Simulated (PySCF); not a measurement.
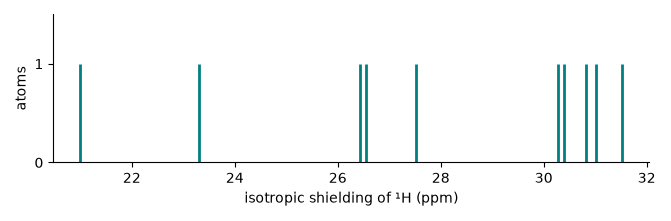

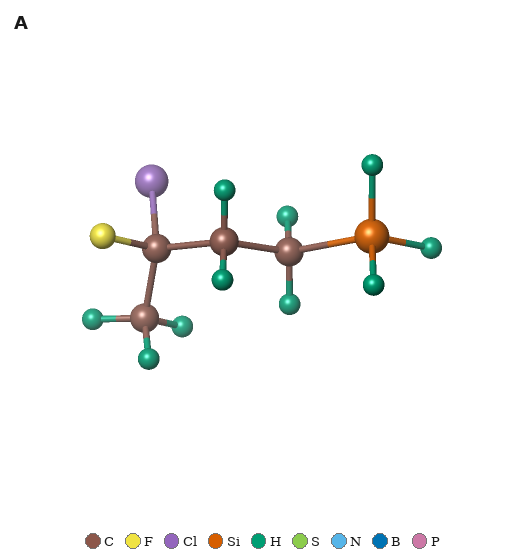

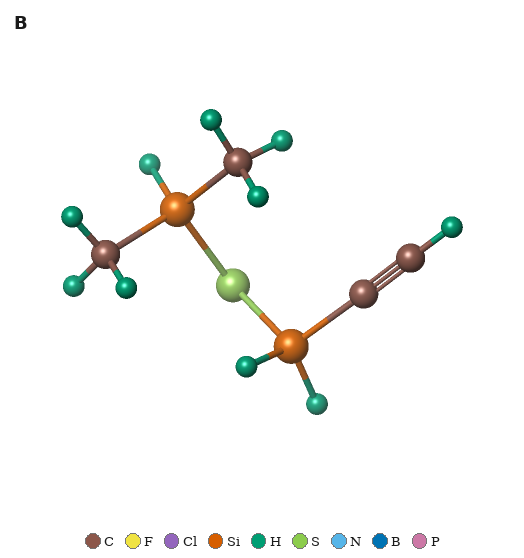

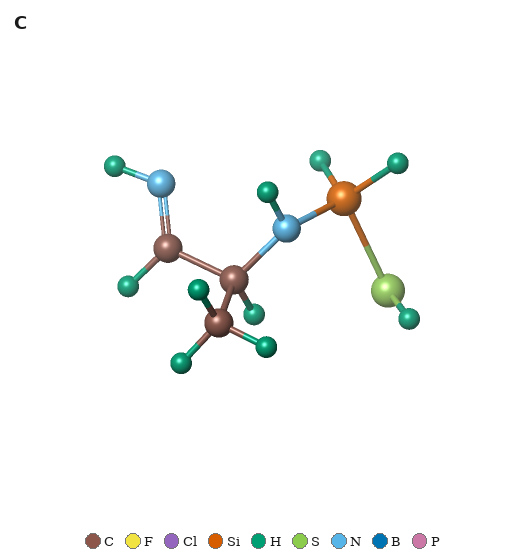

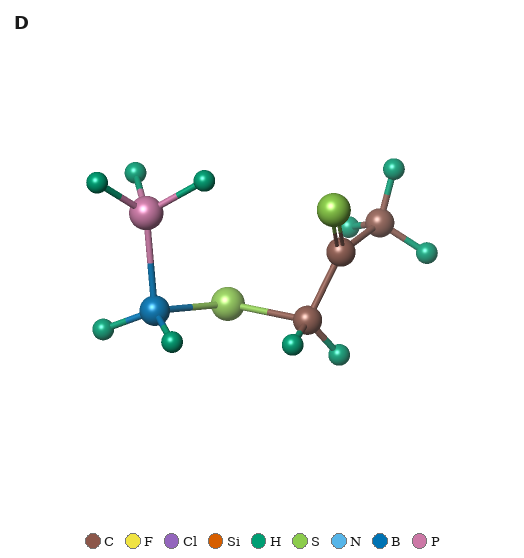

The sticks are computed shieldings of one of the molecules, for one fixed geometry (GFN2-xTB) with near-equal lines merged to their mean. Low shielding means a high chemical shift. Method: GIAO PBE0/pcSseg-1 NMR shielding, non-relativistic, gas phase (PySCF 2.14.0).

### Match the spectrum to a structure.

C, `[H]/N=C/[C@H](C)N[SiH2]S`. Its 10 H atoms give lines at 21.00, 23.31, 26.43, 26.54, 27.51, 30.28, 30.38, 30.81, 31.01, 31.52 ppm.

The geometry is semi-empirical. Around B, P, Si such bond lengths and angles can be off by a tenth of an ångström or more and by several degrees, and values that hang on the shape move with them.

Time and hardware: 4 timed runs behind this (PBE0/pcSseg-1 NMR shielding; inputs of 17 atoms) needed 59 to 67 s of wall time each, on one thread of Arm Neoverse N1. The hosts were shared with other jobs, which can slow a run.
